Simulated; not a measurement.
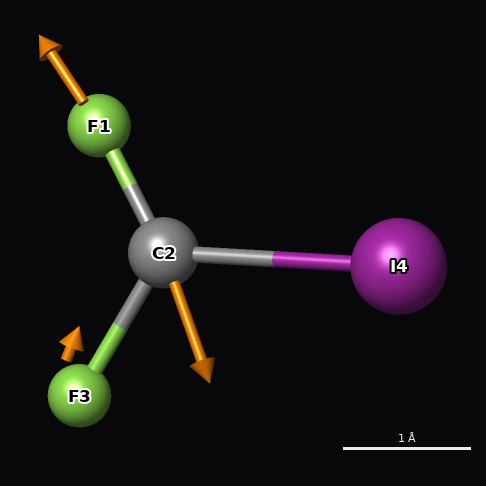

Arrows show the forces on the atoms, 0.1 Å of arrow for 1 eV/Å; forces under a tenth of the largest aren't drawn. State: charge +1, singlet. Level of theory: B97M-V/def2-TZVPP.

> On which atom is the force largest, and how large is it?

On C2: 8.62 eV/Å.

> Along which bond is the force strongest?

F1–C2, now 1.158 Å: the forces push its atoms apart, so a first step downhill lengthens it.

List the force components in the frame of the picture (x right, y up, z towards the viewer), in eV/Å.

```csv
atom,Fx,Fy,Fz
F1,−3.57,5.39,−1.76
C2,2.83,−8.01,1.49
F3,1.06,2.72,0.37
I4,−0.32,−0.10,−0.10
```

Time and hardware: the B97M-V/def2-TZVPP run behind this (4 atoms in its input) took 2.8 s of wall time on 4 threads (processor not recorded). The program was a development build.
